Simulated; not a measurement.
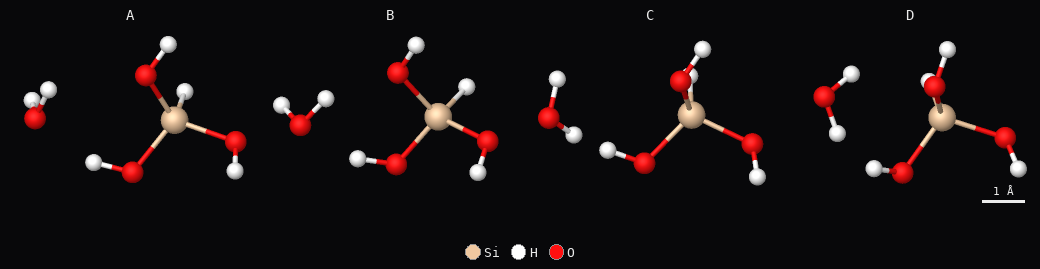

4 geometries from one relaxation of SiH6O4, in shuffled order. The picture is a ball-and-stick view, seen at a tilt.

The run was meant to prepare an end point of a later path (reaction) calculation, from a guessed geometry; whether the relaxed structure still is that end point isn't judged here.

Computed with RKS PBE0/def2-SVP. Settings: no spin polarisation; force threshold 0.03 eV/Å; at most 50 steps.

Question: Put them in the order of the run, from the start to the converged end.

Answer: D, C, A, B. They are steps 0, 12, 24, 37, at +44.3 kJ/mol, +30.3 kJ/mol, +11.6 kJ/mol relative to the last. The energy falls by 44.3 kJ/mol in 32 accepted moves (37 points after the start). Largest force component: 0.73 eV/Å at the start, 0.022 eV/Å at the end. The line search rejected the trial steps at points 2, 6, 14, 19, 34 of the run, counted from 0. The forces were under the threshold at step 35 (counted from 0), but the run went on from there. The atom that moves furthest after the best rigid fit is an H atom (1.89 Å). By element the largest moves are H 1.89 Å, O 1.19 Å, Si 0.58 Å. Among the contacts that change: H–Si 1.445 → 1.479 Å, O–Si 1.655 → 1.688 Å, O–Si 1.660 → 1.633 Å, H–O 0.965 → 0.985 Å. Among the angles between lasting bonds that change: O–Si–O 108.1° → 112.6°, O–Si–O 114.5° → 111.0°, Si–O–H 111.8° → 114.4°. Among other motions, groups turn about O–Si by about 25°, O–Si by about 20°. Cost: 96 s on 2 threads of Intel(R) Xeon(R) CPU @ 2.80GHz (Skylake/Cascade Lake), on a shared host, peak memory 0.25 GiB.
